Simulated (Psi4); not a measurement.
# CS2 (carbon disulfide) at DSD-PBEP86/cc-pVTZ (density fitting for correlation)

What is the energy change on altering one bond length of CS2 (carbon disulfide) at DSD-PBEP86/cc-pVTZ (density fitting for correlation)? 

Program for the calculation: Psi4 1.11.

## 1. The structure to begin with

The species is CS2 (3 atoms), meant as a singlet with charge 0. As SMILES, `S=C=S`. Geometry: relaxed at PBE0-D4/def2-TZVP.

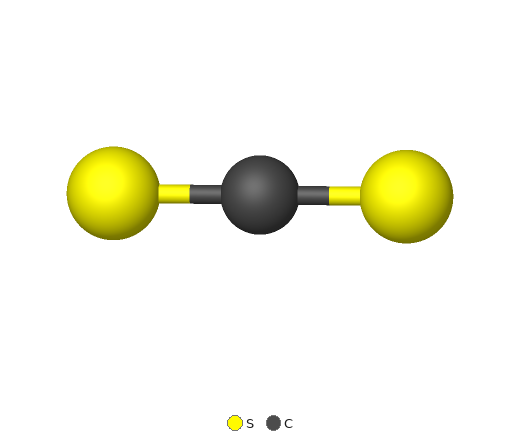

Viewed from a chosen angle; sulfur yellow, carbon dark grey.

## 2. A single-point energy at DSD-PBEP86/cc-pVTZ (density fitting for correlation)

File job.json:

```json
{
  "schema_name": "qcschema_input",
  "schema_version": 1,
  "molecule": {
    "schema_name": "qcschema_molecule",
    "schema_version": 2,
    "symbols": ["S", "C", "S"],
    "geometry": [2.56435835, -0.29479728, 1.37779932, 0.0, 0.0, 0.0, -2.56435835, 0.29479728, -1.37779932],
    "molecular_charge": 0,
    "molecular_multiplicity": 1,
    "fix_symmetry": "c1",
    "fix_com": true,
    "fix_orientation": true
  },
  "driver": "energy",
  "model": {
    "method": "dsd-pbep86",
    "basis": "cc-pVTZ"
  },
  "keywords": {
    "puream": true,
    "e_convergence": 1e-09,
    "d_convergence": 1e-08,
    "scf_type": "pk",
    "dft_radial_points": 99,
    "dft_spherical_points": 590,
    "num_frozen_docc": 11
  }
}
```

On the command line:

```sh
$ psi4 --qcschema job.json -n 1 --memory 1600MB
```

stdout:

```text
[...]
  Running in c1 symmetry.
[...]
  Nuclear repulsion =  109.366273409280979
[...]
  Multiplicity = 1
[...]
  Nalpha       = 19
  Nbeta        = 19
[...]
    Number of basis functions: 98
[...]
   @RKS iter   1:  -833.58134773227414   -2.93767e-01   2.27418e-03 DIIS/ADIIS
[...]
   @RKS iter   9:  -833.60336043401014   -5.91172e-12   3.17078e-09 DIIS
[...]
    Orbital Energies [Eh]
    ---------------------
    Doubly Occupied:
       1A    -90.915543     2A    -90.915542     3A    -11.014617
       4A     -8.644171     5A     -8.644152     6A     -6.419257
       7A     -6.419248     8A     -6.416398     9A     -6.416398
      10A     -6.416398    11A     -6.416398    12A     -1.053358
      13A     -0.940836    14A     -0.625055    15A     -0.534535
      16A     -0.487481    17A     -0.487481    18A     -0.343979
      19A     -0.343979
[...]
  @RKS Final Energy:  -833.60336043401014
   => Energetics <=
    Nuclear Repulsion Energy =            109.3662734092809785
    One-Electron Energy =               -1367.6095929826446991
    Two-Electron Energy =                 440.7285369605069718
    DFT Exchange-Correlation Energy =     -16.0885778211533292
    Empirical Dispersion Energy =           0.0000000000000000
    VV10 Nonlocal Energy =                  0.0000000000000000
    Total Energy =                       -833.6033604340101419
[...]
 Multipole Moments:
 ------------------------------------------------------------------------------------
     Multipole            Electronic (a.u.)      Nuclear  (a.u.)        Total (a.u.)
 ------------------------------------------------------------------------------------
 L = 1.  Multiply by 2.5417464519 to convert [e a0] to [Debye]
 Dipole X            :         -0.0000000            0.0000000           -0.0000000
 Dipole Y            :          0.0000000            0.0000000            0.0000000
 Dipole Z            :         -0.0000000            0.0000000           -0.0000000
 Magnitude           :                                                    0.0000000
[...]
```

The result, in JSON:

```text
{
 "driver": "energy",
 "model": {
  "method": "dsd-pbep86",
  "basis": "cc-pVTZ"
 },
 "success": true,
 "return_result": -833.8681533497064,
 "properties": {
  "calcinfo_nbasis": 98,
  "calcinfo_nmo": 98,
  "calcinfo_nalpha": 19,
  "calcinfo_nbeta": 19,
  "calcinfo_natom": 3,
  "nuclear_repulsion_energy": 109.36627340928098,
  "return_energy": -833.8681533497064,
  "scf_one_electron_energy": -1367.6095929826447,
  "scf_two_electron_energy": 440.728536960507,
  "scf_xc_energy": -16.08857782115333,
  "scf_dipole_moment": [-1.2737804457495927e-13, 2.5334155708736335e-14, -3.91741039901388e-14],
  "scf_total_energy": -833.6033604340101,
  "scf_iterations": 9
 }
}
```

Wall time 8.4 s (1 thread of AMD EPYC 9R45 (Zen 5), shared host); peak memory 1 GiB.

## 3. The distorted shape at the same level

File job.py:

```python
import psi4

psi4.set_memory(1600000000)
psi4.set_num_threads(1)
psi4.core.set_output_file('cs2.out', False)

mol = psi4.geometry("""
0 1
S      2.94901777    -0.33901687     1.58447299
C      0.00000000     0.00000000     0.00000000
S     -2.56435835     0.29479728    -1.37779932
units au
symmetry c1
""")

psi4.set_options({
    'basis': 'cc-pVTZ',
    'puream': True,
    'e_convergence': 1e-09,
    'd_convergence': 1e-08,
    'scf_type': 'pk',
    'dft_radial_points': 99,
    'dft_spherical_points': 590,
    'num_frozen_docc': 11,
})

result = psi4.energy("dsd-pbep86", molecule=mol)
print(f'total energy {result:.8f} hartree = {result * 27.211386:.5f} eV')
for k, v in sorted(psi4.core.scalar_variables().items()):
    print(f'{k:45s} {v:18.10f}')
```

On the command line:

```sh
$ python job.py
```

cs2.out:

```text
[...]
  Running in c1 symmetry.
[...]
  Nuclear repulsion =  102.034540736847376
[...]
  Multiplicity = 1
[...]
  Nalpha       = 19
  Nbeta        = 19
[...]
    Number of basis functions: 98
[...]
   @RKS iter   1:  -833.53861460262067   -5.79798e-01   2.39268e-03 DIIS/ADIIS
[...]
   @RKS iter  11:  -833.56741192903905   -4.01315e-11   7.14297e-09 DIIS
[...]
    Orbital Energies [Eh]
    ---------------------
    Doubly Occupied:
       1A    -90.948684     2A    -90.915157     3A    -11.049055
       4A     -8.676323     5A     -8.635947     6A     -6.450930
       7A     -6.448650     8A     -6.448650     9A     -6.411647
      10A     -6.407706    11A     -6.407706    12A     -1.042283
      13A     -0.894324    14A     -0.643925    15A     -0.522264
      16A     -0.473072    17A     -0.473072    18A     -0.339457
      19A     -0.339457
[...]
  @RKS Final Energy:  -833.56741192903905
   => Energetics <=
    Nuclear Repulsion Energy =            102.0345407368473758
    One-Electron Energy =               -1352.7518438094505200
    Two-Electron Energy =                 433.2024223819560120
    DFT Exchange-Correlation Energy =     -16.0525312383920351
    Empirical Dispersion Energy =           0.0000000000000000
    VV10 Nonlocal Energy =                  0.0000000000000000
    Total Energy =                       -833.5674119290390536
[...]
 Multipole Moments:
 ------------------------------------------------------------------------------------
     Multipole            Electronic (a.u.)      Nuclear  (a.u.)        Total (a.u.)
 ------------------------------------------------------------------------------------
 L = 1.  Multiply by 2.5417464519 to convert [e a0] to [Debye]
 Dipole X            :          0.0000001            0.0000000            0.0000001
 Dipole Y            :          0.0000001            0.0000000            0.0000001
 Dipole Z            :         -0.7073425            0.0009684           -0.7063740
 Magnitude           :                                                    0.7063740
[...]
```

The script printed:

```text
total energy -833.83792279 hartree = -22689.88558 eV
CURRENT ENERGY                                   -833.8379227867
CURRENT REFERENCE ENERGY                         -833.5674119290
DD SOLVATION ENERGY                                 0.0000000000
DFT FUNCTIONAL TOTAL ENERGY                      -833.5674119290
DFT TOTAL ENERGY                                 -833.8379227867
DFT VV10 ENERGY                                     0.0000000000
DFT XC ENERGY                                     -16.0525312384
DOUBLE-HYBRID CORRECTION ENERGY                    -0.2705108576
DSD-PBEP86 DOUBLE-HYBRID CORRECTION ENERGY         -0.2705108576
DSD-PBEP86 TOTAL ENERGY                          -833.8379227867
GRID ELECTRONS ALPHA                               18.9999999938
GRID ELECTRONS BETA                                18.9999999938
GRID ELECTRONS TOTAL                               37.9999999875
NUCLEAR REPULSION ENERGY                          102.0345407368
ONE-ELECTRON ENERGY                             -1352.7518438095
PCM POLARIZATION ENERGY                             0.0000000000
PE ENERGY                                           0.0000000000
SCF ITERATION ENERGY                             -833.5674119290
SCF ITERATIONS                                     11.0000000000
SCF TOTAL ENERGY                                 -833.5674119290
TWO-ELECTRON ENERGY                               433.2024223820
XC GRID RADIAL POINTS                              99.0000000000
XC GRID SPHERICAL POINTS                          590.0000000000
XC GRID TOTAL POINTS                           161449.0000000000
```

Run time: 8.7 s. Hardware: 1 thread of AMD EPYC 9R45 (Zen 5), shared host; peak memory 0.99 GiB.

## 4. Results

At DSD-PBEP86/cc-pVTZ (density fitting for correlation), 11 core orbitals frozen:

```
                                                         quantity          value
                                        first shape: total energy  -833.86815 Eh
                   first shape: HOMO energy (SCF part's orbitals)       -9.36 eV
                   first shape: LUMO energy (SCF part's orbitals)        0.08 eV
                 first shape: HOMO–LUMO gap (SCF part's orbitals)        9.44 eV
                                    distorted shape: total energy  -833.83792 Eh
               distorted shape: HOMO energy (SCF part's orbitals)       -9.24 eV
               distorted shape: LUMO energy (SCF part's orbitals)       -0.54 eV
             distorted shape: HOMO–LUMO gap (SCF part's orbitals)        8.70 eV
energy change with the S1–C2 bond stretched from 1.548 to 1.781 Å       0.823 eV
```

With the S1–C2 bond stretched from 1.548 to 1.781 Å the energy rises by 0.82 eV (79.4 kJ/mol). The first shape isn't relaxed at this level, so the change isn't measured from a minimum.
